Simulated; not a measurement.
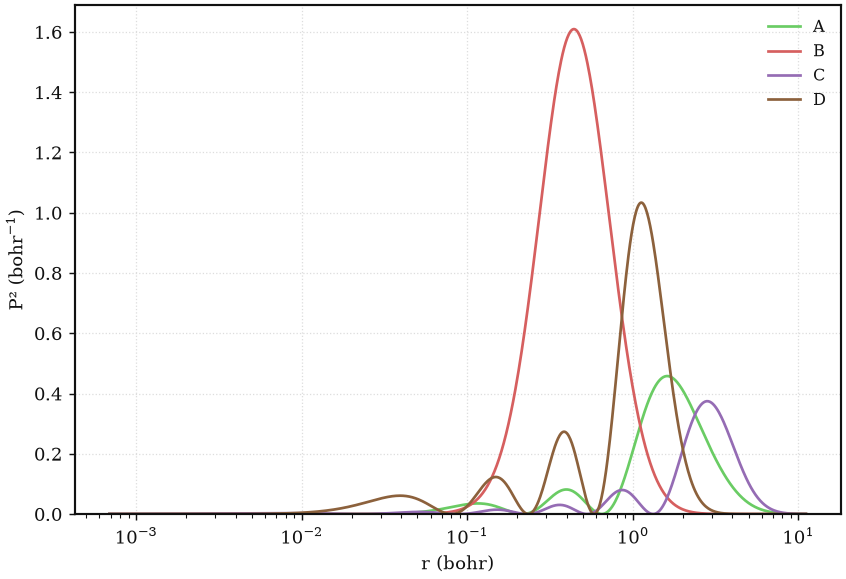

Atomic tantalum (Ta) in the configuration [Xe] 4f14 5d4 6s1 (both spins equally filled). Level of theory: scalar-relativistic Kohn-Sham, PBEsol, spin-polarised, spherical densities, finite nucleus. Computed with the in-house radial solver.

The plot shows the radial probability densities P² of 4f, 6s, 5d and 5p.

Which curve belongs to which orbital?

A is 5d; B is 4f; C is 6s; D is 5p. 4f: outer maximum at 0.441 bohr, ⟨r⟩ = 0.640 bohr, 0 nodes, eigenvalue −23.0 eV; 5p: outer maximum at 1.13 bohr, ⟨r⟩ = 1.30 bohr, 3 nodes, eigenvalue −37.9 eV; 5d: outer maximum at 1.61 bohr, ⟨r⟩ = 2.39 bohr, 2 nodes, eigenvalue −2.67 eV; 6s: outer maximum at 2.82 bohr, ⟨r⟩ = 3.38 bohr, 5 nodes, eigenvalue −4.99 eV.

Timing: the run behind this took 3 s on one thread (processor not recorded).
